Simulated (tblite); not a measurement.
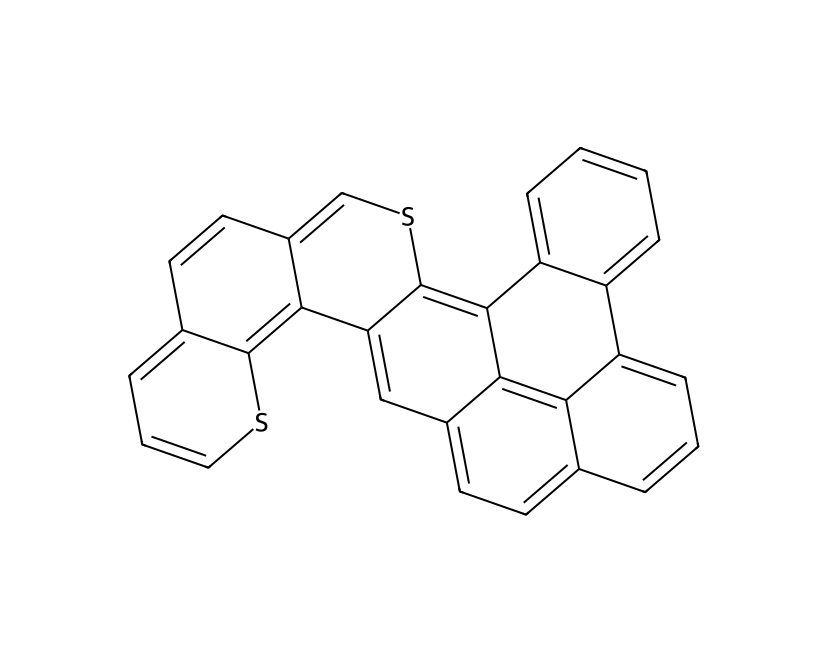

Figure made from data computed with tblite.

A structural formula.

> Transcribe the drawing into SMILES.

c1csc2c(c1)ccc1csc3c(cc4ccc5cccc6c7ccccc7c3c4c56)c12

> What is the molecular formula?

C30H16S2.

> An optimisation with GFN2-xTB gave a structure of which point group?

C1.

The GFN2-xTB harmonic vibrations run behind this (48 atoms in its input) needed 21 s of wall time on 2 threads of Intel Xeon Platinum 8488C, with a peak memory of 0.19 GiB. The host was shared with other jobs.
